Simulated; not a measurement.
# K2Mn: a trial structure relaxed, part 2 of 4

Where does K2Mn go from the start given, cubic Laves (C15) type (Fd-3m, No. 227)?

DFT PBE, scalar-relativistic, plane waves, PAW. The steps go on from the part before.

**3. Rough relaxation on the coarse mesh**

File input.yaml:

```yaml
crystal:
  lattice:
    - [0.0, 4.4321743642, 4.4321743642]
    - [4.4321743642, 0.0, 4.4321743642]
    - [4.4321743642, 4.4321743642, 0.0]
  atoms:
    - { symbol: K, position: [0.625, 0.625, 0.625] }
    - { symbol: K, position: [0.125, 0.625, 0.625] }
    - { symbol: K, position: [0.625, 0.625, 0.125] }
    - { symbol: K, position: [0.625, 0.125, 0.625] }
    - { symbol: Mn, position: [0.0, 0.0, 0.0], spin: 4.76 }
    - { symbol: Mn, position: [0.25, 0.25, 0.25], spin: 4.76 }
basis:
  ecutwfc: 420
kpoints:
  mp_grid: { grid: [4, 4, 4] }
hamiltonian:
  xc: pbe
scf:
  occupations: { method: gaussian, width: 0.1 }
  lower_state_search: "off"
output:
  forces: true
  stress: true
  eigenvalues: true
  populations: true
magnetization:
  spin_polarized: true
relax:
  adjacent_minimum: "off"
  f_tol: 0.04
  max_steps: 70
  cell: { stress_tol: 0.4 }
```

The run is started by

```
$ dft run input.yaml --threads 1 --pin off --max-ram 2560MiB --backend cpu --events-out ev --progress --plain --runs-dir out
```

The program printed:

```text
Warning: RAYON_NUM_THREADS=1 ignored (pool sized by the plan → 1); use --threads N
Engine: dft, aarch64-unknown-linux-gnu
Pseudopotentials: kind: paw
Pseudopotential: K, paw, valence charge 9, recommended cutoff 420 eV (normal), K.paw
Pseudopotential: Mn, paw, valence charge 15, recommended cutoff 420 eV (normal), Mn.paw
Functional definition: PBE
  parameter kappa = 0.804
  parameter beta = 0.06672455060314922
  exchange = pbe_x(kappa = kappa, mu = beta*pi^2/3)
  correlation = pbe_c(beta = beta)
Crystal: 6 atoms, lattice volume = 174.133 Å³
Basis set: ecut = 420 eV, 3479 PW (Γ), exchange–correlation on 90×90×90 points (8 copies of the dense FFT grid, shifted against one another)
Bands: 46, of which v1, the nominal top of the filled ones, is band 33 counted from 1 (32 counted from 0)
Symmetry: 48 space group operations
Space group: Fd-3m (ITA 227), of the structure as read, at distance tolerance 5.6e-5 Å
Magnetic group: BNS 227.128 (UNI 1630), of the structure as read, at distance tolerance 5.6e-5 Å
k-points: 8 of 64
Non-local potential: K, projectors of the file, l = 0: 3, l = 1: 2, l = 2: 2
Non-local potential: Mn, projectors of the file, l = 0: 3, l = 1: 2, l = 2: 3, l = 3: 1
PAW form: soft (Blöchl's): semilocal exchange-correlation on the pseudo side does not see the compensation charge
PAW one-centre angular grid: K, 110 points (default); XC on 64 Gauss nodes
PAW one-centre angular grid: Mn, 590 points (default); XC on 64 Gauss nodes
Initial density: superposition of atomic densities (chi_scale 0.1, normalization cell, long waves kept (reshape's long-wave potential 0.00 eV rms))
Starting moments: Σ|m| = 9.52 μB on 2 of 6 sites
Initial wavefunctions: pseudopotential atomic-orbital guess
Functional: x = pbe(κ = 0.804, μ = 0.2195149727645171), c = pbe(β = 0.06672455060314922)
iter 1 solved again at ethr=5.48e-4 eV; its pass at ethr=3.10e-3 eV (dr2=3.61e-1 eV) is discarded
SCF iter   1: F=—  HF=-13940.911448 eV  |F-HF|=—  |Δ(HF+E_count)|=         —  Δρ=1.07e-2 (↑1.07e-2 ↓6.73e-3)  dr2=3.96e-1  dr2_m=6.60e-2  M=9.339 μB ∫|m|=9.569 μB  β_m=0.30  ethr=5.48e-4  ⟨swp⟩=1.0  Hψ=3997  notcnv=0
Mixer restart at iter 1: flushing history
eigensolver tolerance schedule calibrated: the retry pair's looser diagonalisation under-reported the residual by θ = 0.09 (0.12/decade); ethr = c·dr2/N_el runs at the constant in force after the calibration composes with the one it found (an armed cap, an earlier calibration), c = 7.3e-2
preconditioner: auto → Kerker (q_TF=auto, 2.321 Å⁻¹)  [metal: Δε(μ)=0.050 eV  Ē_g=11.866 eV  σ=0.100 eV  W_gap=0.28  n_scr=26 (ndim 8)  ℏωp=18.2 eV  f_vac=0.000  D(μ)=9.31/eV (n_scr^D=88)]
spin=Collinear: Kerker preconditioning applied to the charge; magnetization (m = ρ↑ − ρ↓) channel mixes plain (no charge-response kernel on spin).
spin-set hold released at iteration 1 (the charge has settled, or the pull on large starting moments outlasts its swing): the magnetisation degrees of freedom join the quasi-Newton model from the next iteration; the mixer history was flushed
SCF iter   2: F=—  HF=-13940.912019 eV  |F-HF|=—  |Δ(HF+E_count)|=   5.72e-4  Δρ=9.58e-3 (↑6.03e-3 ↓9.58e-3)  dr2=9.84e-2  dr2_m=6.41e-2  M=9.067 μB ∫|m|=9.389 μB  β_m=0.51  ethr=4.38e-4  ⟨swp⟩=2.0  Hψ=1022  notcnv=0
SCF iter   3: F=—  HF=-13940.951772 eV  |F-HF|=—  |Δ(HF+E_count)|=   3.98e-2  Δρ=5.62e-3 (↑4.37e-3 ↓5.62e-3)  dr2=4.15e-2  dr2_m=3.05e-2  M=8.963 μB ∫|m|=9.364 μB  β_m=0.67  ethr=1.09e-4  ⟨swp⟩=2.0  Hψ=1125  notcnv=0  defer=12
SCF iter   4: F=—  HF=-13940.994934 eV  |F-HF|=—  |Δ(HF+E_count)|=   4.32e-2  Δρ=5.12e-3 (↑1.46e-3 ↓5.12e-3)  dr2=8.00e-2  dr2_m=8.62e-3  M=8.515 μB ∫|m|=9.198 μB  β_m=0.82  ethr=4.59e-5  ⟨swp⟩=2.3  Hψ=1156  notcnv=0  defer=12
SCF iter   5: F=—  HF=-13940.998001 eV  |F-HF|=—  |Δ(HF+E_count)|=   3.07e-3  Δρ=3.12e-3 (↑2.44e-4 ↓3.12e-3)  dr2=1.92e-2  dr2_m=3.73e-3  M=8.426 μB ∫|m|=9.316 μB  β_m=0.91  ethr=4.59e-5  ⟨swp⟩=2.0  Hψ=1119  notcnv=0  defer=12
SCF iter   6: F=—  HF=-13940.998094 eV  |F-HF|=—  |Δ(HF+E_count)|=   9.22e-5  Δρ=5.41e-4 (↑3.64e-4 ↓5.41e-4)  dr2=3.02e-4  dr2_m=2.88e-4  M=8.325 μB ∫|m|=9.293 μB  β_m=0.95  ethr=2.12e-5  ⟨swp⟩=1.5  Hψ=894  notcnv=0  defer=18
SCF iter   7: F=—  HF=-13941.002006 eV  |F-HF|=—  |Δ(HF+E_count)|=   3.91e-3  Δρ=6.43e-4 (↑4.00e-4 ↓6.43e-4)  dr2=1.35e-3  dr2_m=2.09e-4  M=8.149 μB ∫|m|=9.308 μB  β_m=0.95  ethr=3.34e-7  ⟨swp⟩=2.9  Hψ=1127  notcnv=0  defer=18
SCF iter   8: F=—  HF=-13941.003661 eV  |F-HF|=—  |Δ(HF+E_count)|=   1.66e-3  Δρ=2.37e-4 (↑9.62e-5 ↓2.37e-4)  dr2=1.64e-4  dr2_m=2.23e-5  M=8.070 μB ∫|m|=9.340 μB  β_m=0.98  ethr=3.34e-7  ⟨swp⟩=2.8  Hψ=1297  notcnv=0  defer=18
SCF iter   9: F=—  HF=-13941.003802 eV  |F-HF|=—  |Δ(HF+E_count)|=   1.40e-4  Δρ=1.42e-4 (↑4.65e-5 ↓1.42e-4)  dr2=6.06e-5  dr2_m=7.89e-6  M=8.052 μB ∫|m|=9.340 μB  β_m=0.99  ethr=1.82e-7  ⟨swp⟩=2.0  Hψ=1070  notcnv=0  defer=18
SCF iter  10: F=—  HF=-13941.003939 eV  |F-HF|=—  |Δ(HF+E_count)|=   1.38e-4  Δρ=2.34e-5 (↑1.73e-5 ↓2.34e-5)  dr2=2.06e-6  dr2_m=4.22e-7  M=8.047 μB ∫|m|=9.337 μB  β_m=0.99  ethr=6.69e-8  ⟨swp⟩=2.0  Hψ=1040  notcnv=0  defer=18
SCF iter  11: F=—  HF=-13941.003943 eV  |F-HF|=—  |Δ(HF+E_count)|=   3.91e-6  Δρ=1.28e-5 (↑7.70e-6 ↓1.28e-5)  dr2=2.69e-7  dr2_m=1.34e-7  M=8.049 μB ∫|m|=9.334 μB  β_m=1.00  ethr=2.27e-9  ⟨swp⟩=2.4  Hψ=1119  notcnv=0  defer=18
iter 12 did not close the SCF: its close was put off until two iterations running show no level that it waits for move by more than its bar (scf_convergence_deferred on its scf_iter line)
SCF iter  12: F=-13941.003944 eV  HF=-13941.003944 eV  |F-HF|=7.26e-9  |Δ(HF+E_count)|=   3.87e-7  Δρ=2.21e-6 (↑2.21e-6 ↓1.55e-6)  dr2=1.02e-8  dr2_m=3.81e-9  M=8.048 μB ∫|m|=9.334 μB  β_m=1.00  ethr=1.10e-10  ⟨swp⟩=8.6  Hψ=3066  notcnv=0
iter 13 did not close the SCF: its close was put off until two iterations running show no level that it waits for move by more than its bar (scf_convergence_deferred on its scf_iter line)
SCF iter  13: F=-13941.003944 eV  HF=-13941.003944 eV  |F-HF|=2.55e-11  |Δ(HF+E_count)|=   1.89e-8  Δρ=7.87e-7 (↑3.68e-7 ↓7.87e-7)  dr2=1.67e-9  dr2_m=2.91e-10  M=8.048 μB ∫|m|=9.335 μB  β_m=1.00  ethr=1.13e-11  ⟨swp⟩=1.0  Hψ=1945  notcnv=0
SCF iter  14: F=-13941.003944 eV  HF=-13941.003944 eV  |F-HF|=7.64e-11  |Δ(HF+E_count)|=   1.78e-9  Δρ=3.83e-7 (↑2.37e-7 ↓3.83e-7)  dr2=3.43e-10  dr2_m=6.86e-11  M=8.048 μB ∫|m|=9.335 μB  ethr=1.85e-12  ⟨swp⟩=1.0  Hψ=1844  notcnv=0
SCF 1 converged in 14 iterations: F = -13941.003944 eV  dr2 = 3.43e-10
relax step   1: F+E_penalty+E_count = -13941.00394377 eV  Δ(F+E_penalty+E_count) = +0.000e0 eV  max|allowed force component| = 1.388e-17 eV/Å  Δτ_max = 0.0000 Å  P = +6.034 GPa  Ω = 174.133 Å³  (14 SCF iters, dr2 threshold 1.00e-7 eV, accepted)
[... from here on, the SCF cycles and remarks between the steps are left out ...]
relax step   2: F+E_penalty+E_count = -13941.76326896 eV  Δ(F+E_penalty+E_count) = -7.593e-1 eV  max|allowed force component| = 7.401e-17 eV/Å  Δτ_max = 0.0000 Å  P = +3.337 GPa  Ω = 200.861 Å³  energy of the carried Pulay correction = -2.277e-3 eV  (9 SCF iters, dr2 threshold 6.00e-7 eV, accepted)
relax step   3: F+E_penalty+E_count = -13942.19076157 eV  Δ(F+E_penalty+E_count) = -4.275e-1 eV  max|allowed force component| = 3.624e-17 eV/Å  Δτ_max = 0.0000 Å  P = +1.466 GPa  Ω = 230.194 Å³  energy of the carried Pulay correction = -4.433e-3 eV  (9 SCF iters, dr2 threshold 6.00e-7 eV, accepted)
relax step   4: F+E_penalty+E_count = -13942.32033147 eV  Δ(F+E_penalty+E_count) = -1.296e-1 eV  max|allowed force component| = 3.701e-17 eV/Å  Δτ_max = 0.0000 Å  P = -0.021 GPa  Ω = 259.840 Å³  energy of the carried Pulay correction = -6.322e-3 eV  (10 SCF iters, dr2 threshold 6.00e-7 eV, accepted)
relax step   5: F+E_penalty+E_count = -13942.41118474 eV  Δ(F+E_penalty+E_count) = -9.085e-2 eV  max|allowed force component| = 3.778e-17 eV/Å  Δτ_max = 0.0000 Å  P = +0.656 GPa  Ω = 259.840 Å³  stress off target by 6.56e-1 GPa  SCF on the basis re-selected at this cell (its energy is not comparable with the rows above)  (8 SCF iters)
relax step   6: F+E_penalty+E_count = -13942.45529001 eV  Δ(F+E_penalty+E_count) = -4.411e-2 eV  max|allowed force component| = 1.966e-17 eV/Å  Δτ_max = 0.0000 Å  P = +0.321 GPa  Ω = 274.859 Å³  energy of the carried Pulay correction = -1.164e-3 eV  (6 SCF iters, dr2 threshold 6.00e-7 eV, accepted)
relax step   7: F+E_penalty+E_count = -13942.47074762 eV  Δ(F+E_penalty+E_count) = -1.546e-2 eV  max|allowed force component| = 4.549e-17 eV/Å  Δτ_max = 0.0000 Å  P = +0.038 GPa  Ω = 290.899 Å³  energy of the carried Pulay correction = -2.970e-3 eV  (9 SCF iters, accepted)
relax step   8: F+E_penalty+E_count = -13942.47250841 eV  Δ(F+E_penalty+E_count) = -1.761e-3 eV  max|allowed force component| = 3.161e-17 eV/Å  Δτ_max = 0.0000 Å  P = +0.027 GPa  Ω = 290.899 Å³  stress off target by 2.70e-2 GPa  SCF on the basis re-selected at this cell (its energy is not comparable with the rows above)  (6 SCF iters)
basis re-selected at this cell: Δ(F+E_penalty+E_count) = -1.761e-3 eV, ΔP = -0.011 GPa vs the last step (what re-selecting the basis moved, of the pressure what is left beyond the Pulay correction that the steps carried, after the strain that the cell walked since its last selection, with what the two solves' SCF thresholds leave and, on support functions, any second-order correction that the steps lacked; it is no measure of the basis error at this ecutwfc). The dense FFT grid was sized anew with the basis: this SCF ran on 50×50×50 points, the steps before it on 48×48×48, so part of this shift can come from that change (see relax.cell in the input reference). This SCF's stress stands 2.70e-2 GPa from its target on what of the cell is left free (relax.cell.stress_tol is 4.00e-1 GPa) and its largest allowed force component is 3.16e-17 eV/Å (relax.f_tol is 4.00e-2 eV/Å): within both
SCF converged after 6 iterations
Magnetization: 8.6360 μB (37.3180 up, 28.6820 down)
Absolute magnetization: 10.1807 μB (∫|ρ↑−ρ↓|, with the PAW one-centre terms)
Spin contamination: 0.8136 ħ² per cell (⟨S²⟩ above its minimum at these occupations)
Per-site moments (μB) at R_I (Å): [(-0.048220929392488364, 1.5339568832650419), (-0.048220929392488024, 1.5339568832650419), (-0.048220929392487705, 1.5339568832650419), (-0.04822092939248759, 1.5339568832650419), (4.693303361626611, 1.7987238850389957), (4.693303361626611, 1.7987238850389957)]
Free energy (F): -13942.472508 eV
Harris-Foulkes:  -13942.472508 eV  (|F-HF|=1.46e-9)
Internal energy: -13942.439304 eV  (E = F + TS)
E sigma→0 (E₀):  -13942.455906 eV
Entropy (-TS):   -0.033205 eV (-5.534 meV/atom)
Fermi energy:    3.488072 eV
--- Per-component energies (eV) ---
  E_band       = -1354.836370
  E_kinetic    = 1599.844319
  E_local      = -8774.364790  (includes V_loc(G=0)·N_el)
  E_nonlocal   = 561.572552
  E_hartree    = 3461.848083
  E_xc         = -751.872092
  E_vxc        = -928.872028  (∫ρ·V_xc dr)
  E_paw        = -5742.767464  (= ΣΔE_a)
  E_vpaw       = -736.714126  (= ΣTr[D̂ρ^β])
  E_aug_tail   = -0.000032  (compensation charges beyond the density's cutoff)
  E_ewald      = -4296.699881
  E_smearing   = -0.033205  (= −TS)
  E_closure    = -0.000000  (closes the sum)
  Σ components = -13942.472508   (vs F -13942.472508, Δ=0.00e0)
--- Forces (eV/Å), atoms counted from 1 ---
  atom   1  K     -0.00000000    -0.00000000    -0.00000000
  atom   2  K     -0.00000000     0.00000000    -0.00000000
  atom   3  K     -0.00000000     0.00000000     0.00000000
  atom   4  K      0.00000000    -0.00000000     0.00000000
  atom   5  Mn     0.00000000     0.00000000     0.00000000
  atom   6  Mn    -0.00000000    -0.00000000    -0.00000000
  max |Σ_I F_I| component: 4.63e-18 eV/Å
--- Stress (GPa, compression-positive) ---
        0.027039       0.000000       0.000000
        0.000000       0.027039       0.000000
        0.000000      -0.000000       0.027039
  P = ⅓ Tr σ = 0.0270 GPa (0.270 kbar)
--- Band table (eV; the first three rows and the last of 16) ---
  k-point 0 ↑: bands = ["-78.9494", "-78.9494", "-47.6957", "-47.6957", "-47.6957", "-47.6956", "-47.6956", "-47.6956", "-28.6741", "-28.6220", "-28.6220", "-28.6220", "-12.5762", "-12.2657", "-12.2657", "-12.2657", "-12.1552", "-12.1552", "-12.0066", "-12.0066", "-12.0066", "-11.9865", "-11.9865", "-11.9865", "-0.0917", "-0.0370", "-0.0370", "-0.0370", "-0.0075", "-0.0075", "0.0211", "0.0211", "0.0211", "0.0637", "0.0637", "2.4824", "3.2856", "4.0283", "4.0283", "4.0283", "4.8566", "4.8566", "4.8566", "5.3058", "5.3058", "5.3058"]
[... 3 lines left out ...]
--- Relaxed structure (6 steps of the walk, 6 accepted, 2 SCFs on fresh bases) ---
  F+E_penalty+E_count = -13942.47250841 eV   max|allowed force component| = 3.161e-17 eV/Å   (the final SCF, on the basis selected at the relaxed cell)
  cell:  # Å, volume = 290.8992 Å³
    - [3.6336371809586675e-33, 5.259012432506631, 5.259012432506631]
    - [5.259012432506631, 2.9704426648021003e-33, 5.259012432506631]
    - [5.259012432506631, 5.259012432506631, 5.979100619850918e-34]
  atoms:
    - { symbol: K, position: [0.625, 0.625, 0.625] }
    - { symbol: K, position: [0.1250000000000001, 0.625, 0.625] }
    - { symbol: K, position: [0.625, 0.625, 0.1250000000000001] }
    - { symbol: K, position: [0.625, 0.1250000000000001, 0.625] }
    - { symbol: Mn, position: [-1.824231336932505e-34, 2.42605322332709e-34, 2.9467772058828566e-34] }
    - { symbol: Mn, position: [0.25, 0.25, 0.25] }
--- Löwdin populations: 6 sites ---
  site symbol       q [e]    m [muB]
     0      K      8.9275    -0.1976
     1      K      8.9275    -0.1976
     2      K      8.9275    -0.1976
     3      K      8.9275    -0.1976
     4     Mn     14.8970     4.7787
     5     Mn     14.8970     4.7787
  spilling = 0.007517 (of n_electrons = 66.000000)
```

Run time: 1.7 min. Hardware: 1 thread of Arm Neoverse V1, shared host; peak memory 0.61 GiB.

The steps of the relaxation:

```csv
step,E - E(step 1) (eV/cell),largest force component (eV/Å),pressure (GPa),volume (Å³)
1,0.0000,0.0000,6.03,174.13
2,-0.7593,0.0000,3.34,200.86
3,-1.1868,0.0000,1.47,230.19
4,-1.3164,0.0000,-0.02,259.84
5,-1.4072,0.0000,0.66,259.84
6,-1.4513,0.0000,0.32,274.86
7,-1.4668,0.0000,0.04,290.90
8,-1.4686,0.0000,0.03,290.90
```

Step 1 is the start. Steps 5, 8 each repeat the geometry before them on a plane-wave basis chosen anew, so the energy can jump there without any move.

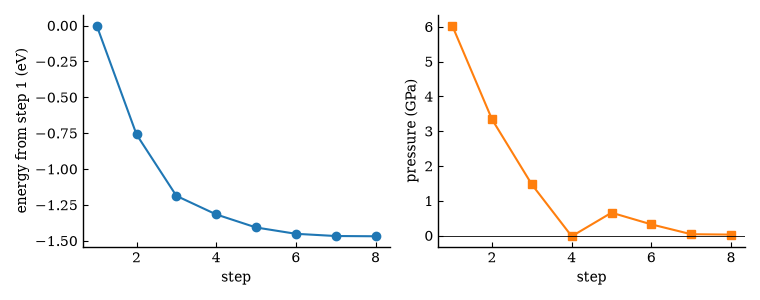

Energy and pressure along the relaxation.

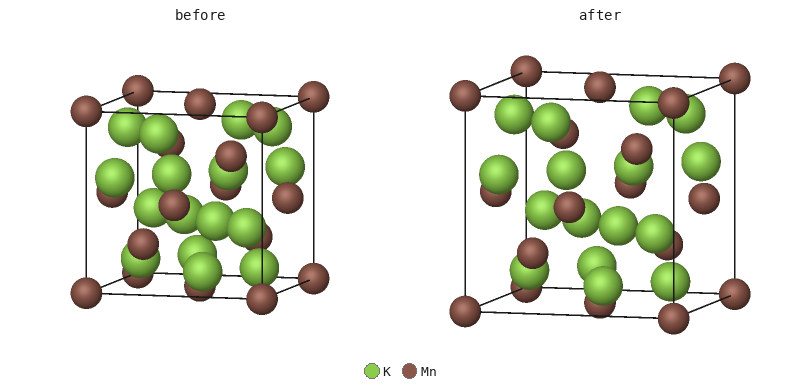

Before and after, at one scale.

Lengths and angles in the start's conventional setting:

|  | before | after | change |
| --- | --- | --- | --- |
| a (Å) | 8.864 | 10.518 | +18.7 % |
| b (Å) | 8.864 | 10.518 | +18.7 % |
| c (Å) | 8.864 | 10.518 | +18.7 % |
| volume (Å³/atom) | 29.02 | 48.48 | +67.1 % |
| shortest distance (Å) | 3.134 | 3.719 | +18.7 % |
| space group (0.01 Å) | Fd-3m | Fd-3m | same |

The run keeps the 48 symmetry operations of the start, so it could not have lowered the symmetry.

Per atom:

```tsv
atom	moment in the atom's sphere (μB)	Löwdin electrons
K1	-0.05	8.93
K2	-0.05	8.93
K3	-0.05	8.93
K4	-0.05	8.93
Mn5	4.69	14.90
Mn6	4.69	14.90
```

The Löwdin counts miss 0.50 of the 66 electrons, which the atomic orbitals do not span, so they are no charges.

(Continued in part 3 of 4.)
